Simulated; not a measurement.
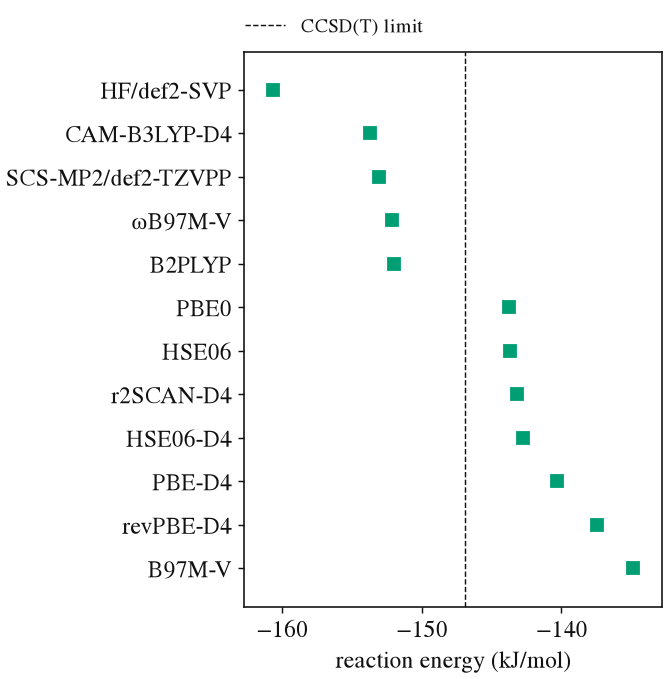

Electronic reaction energy of CH₄B₂O (BB1CO1) + NH₃ (N) → BNH₄ (BN) + CH₃BO (B1CO1) (SMILES in brackets) at several levels (functionals in def2-TZVPP unless a basis is named), isolated molecules at PBE0-D4 triple-zeta geometries, minima by their frequencies, no zero-point or thermal terms. The line is frozen-core CCSD(T) at the basis limit (MP2 extrapolated from triple and quadruple zeta, plus CCSD(T) less MP2 in a smaller set). B2PLYP holds a correlation term that converges slowly with the basis, so part of the distance to the limit is basis error. No dispersion term is added to B2PLYP, PBE0 and HSE06. The distance of HF/def2-SVP and SCS-MP2/def2-TZVPP to the limit includes basis error.

What do zero-point energy and temperature add?

Answer. Zero-point change 4.7 kJ/mol; at 298.15 K and 1 bar the CCSD(T) limit plus thermal terms gives an enthalpy of reaction of −145.3 and a free energy of −144.9 kJ/mol (harmonic PBE0-D4 modes, ideal gas).

What range do the values span, the line included?

Answer. From −160.6 kJ/mol (HF/def2-SVP) to −134.9 kJ/mol (B97M-V).
